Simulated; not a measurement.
# Single-point calculation of SrO

System: SrO (Fm-3m, 2 atoms in the cell).
Method: DFT, PBE, plane waves, PAW, no spin polarisation.

The structure was built on a prototype by a generator; it need not be a known phase. Figures and captions count atoms from 1; the log counts them from 0 in places.

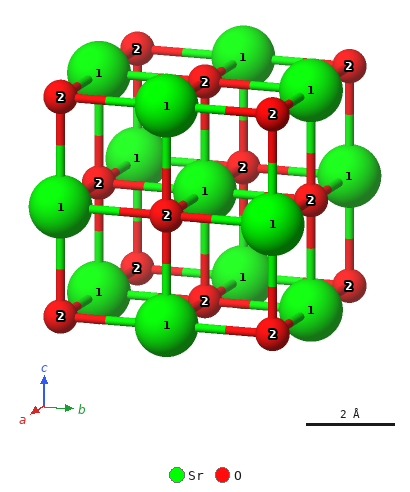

Figure 1. The structure as given in the input (ball-and-stick view of the cell 4 times as large as that of the calculation, set on its symmetry axes, seen slightly off an axis; atoms are numbered from 1 in the order of the input). An atom can appear more than once, as a periodic image. Near neighbours in the periodic cell (some may lie outside the picture): Sr has 6 O at 2.57 Å; O has 6 Sr at 2.57 Å.

### Input
```yaml
crystal:
  lattice:
    - [0.0, 2.5697984671, 2.5697984671]
    - [2.5697984671, 0.0, 2.5697984671]
    - [2.5697984671, 2.5697984671, 0.0]
  atoms:
    - { symbol: Sr, position: [0.5, 0.5, 0.5] }
    - { symbol: O, position: [0.0, 0.0, 0.0] }
basis:
  ecutwfc: "250 eV"
  ecutrho_ratio: 4
kpoints:
  mp_grid: { grid: [8, 8, 8] }
hamiltonian:
  xc: pbe
scf:
  occupations: { method: gaussian, width: 0.05 }
output:
  forces: true
  stress: true
```

Hardware: 4 threads of Arm Neoverse V1, 24 GiB of memory available, shared host.

Launched with:
```bash
dft run input.yaml --threads 4 --pin off --max-ram 8192MiB --backend cpu --events-out ev --progress --plain --runs-dir out
```

### Output
```
Warning: basis.ecutwfc = 250 eV is below the records' recommended 420 eV, and the density's cutoff is lower with it unless basis.ecutrho_ratio is high enough to keep the records' density cutoff: compare with a run at a higher cutoff
Warning: basis.ecutrho_ratio = 4 (ecutrho = 1000 eV) is below the records' recommended 1680 eV
Engine: dft, aarch64-unknown-linux-gnu
Pseudopotentials: kind: paw
Pseudopotential: Sr, paw, valence charge 10, recommended cutoff 420 eV (normal), Sr.paw
Pseudopotential: O, paw, valence charge 6, recommended cutoff 420 eV (normal), O.paw
Functional definition: PBE
  parameter kappa = 0.804
  parameter beta = 0.06672455060314922
  exchange = pbe_x(kappa = kappa, mu = beta*pi^2/3)
  correlation = pbe_c(beta = beta)
Crystal: 2 atoms, lattice volume = 33.941 Å³
Basis set: ecut = 250 eV, 307 PW (Γ), exchange–correlation on 40×40×40 points (8 copies of the dense FFT grid, shifted against one another)
Bands: 12, of which v1, the nominal top of the filled ones, is band 8 counted from 1 (7 counted from 0)
Symmetry: 48 space group operations
Space group: Fm-3m (ITA 225), of the structure as read, at distance tolerance 3.2e-5 Å
k-points: 29 of 512
Non-local potential: Sr, projectors of the file, l = 0: 3, l = 1: 2, l = 2: 2
Non-local potential: O, projectors of the file, l = 0: 2, l = 1: 2, l = 2: 1
PAW form: soft (Blöchl's): semilocal exchange-correlation on the pseudo side does not see the compensation charge
PAW one-centre angular grid: Sr, 110 points (default); XC on 64 Gauss nodes
PAW one-centre angular grid: O, 110 points (default); XC on 64 Gauss nodes
Initial density: superposition of atomic densities (neutral atoms: chi_scale 0, normalization atom), corrected by the library's trained network
Initial wavefunctions: pseudopotential atomic-orbital guess
Functional: x = pbe(κ = 0.804, μ = 0.2195149727645171), c = pbe(β = 0.06672455060314922)
SCF iter   1: F=—  HF=-4112.870682 eV  |F-HF|=—  |Δ(HF+E_count)|=         —  Δρ=4.30e-2  dr2=2.55e-1  ethr=1.77e-3  ⟨swp⟩=7.4  Hψ=2469  notcnv=0
preconditioner: auto → none  [insulator: Δε(μ)=2.969 eV  Ē_g=16.154 eV  σ=0.050 eV  W_gap=1.00  n_scr=8 (ndim 8)  ℏωp=23.8 eV  f_vac=0.000  D(μ)=0.00/eV (n_scr^D=0)  ε∞_Penn≈3.2]
SCF iter   2: F=—  HF=-4112.819426 eV  |F-HF|=—  |Δ(HF+E_count)|=   5.13e-2  Δρ=1.40e-2  dr2=1.40e-2  ethr=1.60e-3  ⟨swp⟩=2.6  Hψ=794  notcnv=0
SCF iter   3: F=—  HF=-4112.823430 eV  |F-HF|=—  |Δ(HF+E_count)|=   4.00e-3  Δρ=3.08e-3  dr2=7.55e-4  ethr=8.72e-5  ⟨swp⟩=2.0  Hψ=655  notcnv=0
SCF iter   4: F=—  HF=-4112.824258 eV  |F-HF|=—  |Δ(HF+E_count)|=   8.29e-4  Δρ=1.53e-4  dr2=3.45e-6  ethr=4.72e-6  ⟨swp⟩=2.0  Hψ=434  notcnv=0
SCF iter   5: F=—  HF=-4112.824246 eV  |F-HF|=—  |Δ(HF+E_count)|=   1.23e-5  Δρ=3.01e-5  dr2=3.42e-7  ethr=2.16e-8  ⟨swp⟩=2.0  Hψ=576  notcnv=0
SCF iter   6: F=-4112.824246 eV  HF=-4112.824246 eV  |F-HF|=6.95e-10  |Δ(HF+E_count)|=   5.24e-8  Δρ=3.71e-6  dr2=2.19e-9  ethr=6.25e-10  ⟨swp⟩=4.9  Hψ=1195  notcnv=0
SCF 1 converged in 6 iterations: F = -4112.824246 eV  dr2 = 2.19e-9
  greatest PAW one-centre occupation: 0.986 electrons in one spin orbital (limit 2), on the Sr atom at site 0 (counted from 0), in its partial waves of l = 0
SCF converged after 6 iterations
Free energy (F): -4112.824246 eV
Harris-Foulkes:  -4112.824246 eV  (|F-HF|=6.95e-10)
Internal energy: -4112.824246 eV  (E = F + TS)
E sigma→0 (E₀):  -4112.824246 eV
Fermi energy:    9.620824 eV
--- Per-component energies (eV) ---
  E_band       = -58.262742
  E_kinetic    = 429.986680
  E_local      = -859.340160  (includes V_loc(G=0)·N_el)
  E_nonlocal   = 242.831695
  E_hartree    = 231.702419
  E_xc         = -251.474600
  E_vxc        = -261.920450  (∫ρ·V_xc dr)
  E_paw        = -2849.866435  (= ΣΔE_a)
  E_vpaw       = -73.237325  (= ΣTr[D̂ρ^β])
  E_aug_tail   = 0.012877  (compensation charges beyond the density's cutoff)
  E_ewald      = -1056.676723
  E_smearing   = -0.000000  (= −TS)
  E_closure    = 0.000000  (closes the sum)
  Σ components = -4112.824246   (vs F -4112.824246, Δ=0.00e0)
--- Forces (eV/Å), atoms counted from 1 ---
  atom   1  Sr    -0.00000000     0.00000000    -0.00000000
  atom   2  O     -0.00000000     0.00000000     0.00000000
  max |Σ_I F_I| component: 3.09e-30 eV/Å
--- Stress (GPa, compression-positive) ---
        3.142834      -0.000000       0.000000
       -0.000000       3.142834      -0.000000
        0.000000      -0.000000       3.142834
  P = ⅓ Tr σ = 3.1428 GPa (31.428 kbar)
```

### Results in brief

| quantity | value |
| --- | --- |
| outcome | converged |
| space group (tolerance 0.01 Å) | Fm-3m (225) |
| electrons treated | 16 |
| free energy | −4112.8242 eV |
| Fermi energy | 9.621 eV |
| pressure | 3.14 GPa |
| largest force (length of the vector) | under 0.001 eV/Å |
| peak memory | 0.24 GiB |

### Remarks

Settings chosen away from the usual ones: basis.ecutwfc = "250 eV". These settings are looser than, or depart from, a standard set-up, so the numbers are not reference values for this system. The program warns: the cutoff is below the recommended one.

Time and hardware: the run behind this (2 atoms in its input) took 0.29 s (wall time) on 4 threads of Arm Neoverse V1. The machine was shared, so the time is rough. The program was a development build.
